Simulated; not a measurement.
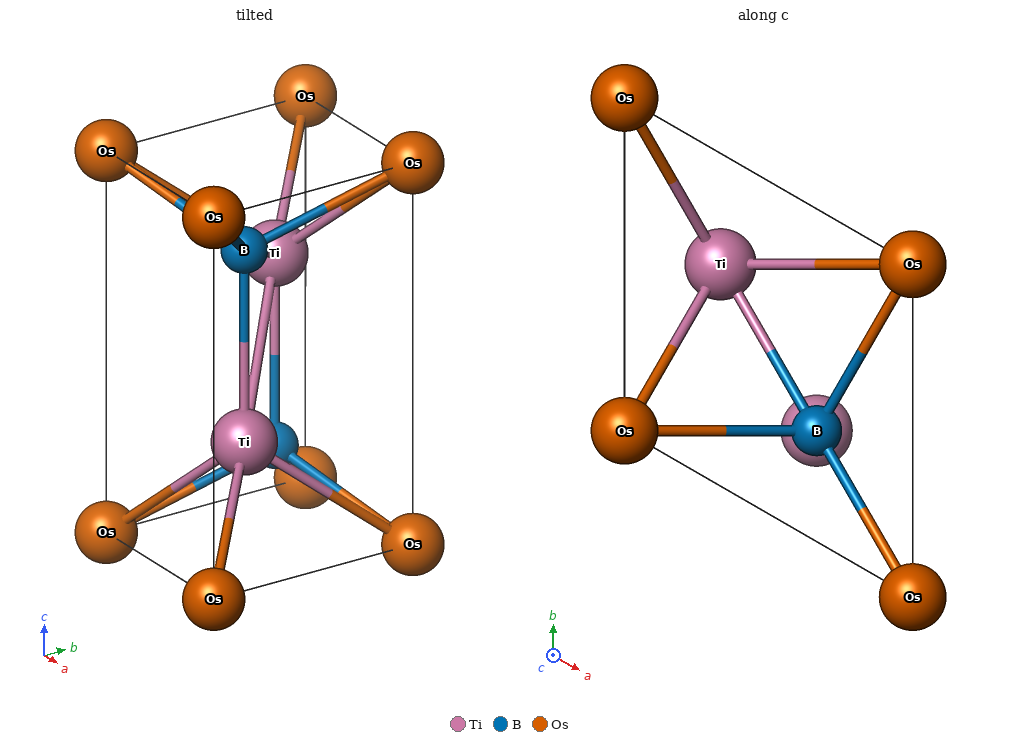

An orthographic ball-and-stick view of the structure, slightly off an axis and along the c axis. Atoms at the boundary of the conventional unit cell (the box) are drawn once for each face, edge or corner they touch. Cell: a = 3.83 Å, b = 3.83 Å, c = 4.83 Å, α = 90.00°, β = 90.00°, γ = 120.00°.

The structure comes from a structure type filled with these elements by a generator (whether the compound takes this form wasn't checked). Earlier steps of the study, as a rule a relaxation of our own, may have changed the cell and positions, so they can lie some per cent off the listed ones. It went into a calculation with the program.

### In words:

Chemical formula Ti₂B₂Os. Space group: P-3m1 (No. 164). Lattice: primitive hexagonal. In terms of structure types, this is CaAl₂Si₂ type. Content of the cell: 2 Ti, 2 B, 1 Os (Z = 1). Numbers of contacts at bonding distance: Ti 11, B 8 and Os 12.

Electronic-structure method: DFT PBE, scalar-relativistic, plane waves, PAW. Parameters: a kinetic-energy cutoff of 420 eV, the zone sampled with 12×12×8 points, Gaussian smearing of 0.1 eV, no spin polarisation.

### Is the electronic structure metallic or gapped?

A metal: bands cross the Fermi level.

### Predict the Bader charges.

Ti +1.36 e; B -1.08 e; Os -0.56 e.

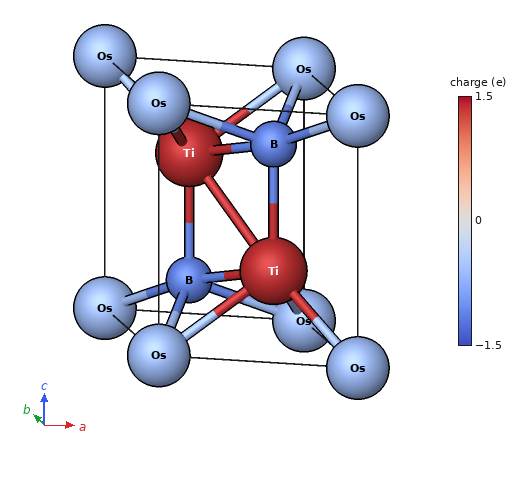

The atoms coloured by those charges. The run's cell of 5 atoms is drawn.

### Has the structure come to rest?

Yes. All forces vanish to within 0.01 eV/Å. The pressure is 0.0 GPa, close to zero.

The PBE single point behind this (5 atoms in its input) took 3.5 min on one thread of Arm Neoverse N1, with a peak memory of 0.57 GiB. Launch command: `dft run input.yaml --threads 1 --pin off --max-ram 2560MiB --backend cpu --events-out ev --progress --plain --runs-dir out`. The host was shared, so the time is rough. The program was a development build.
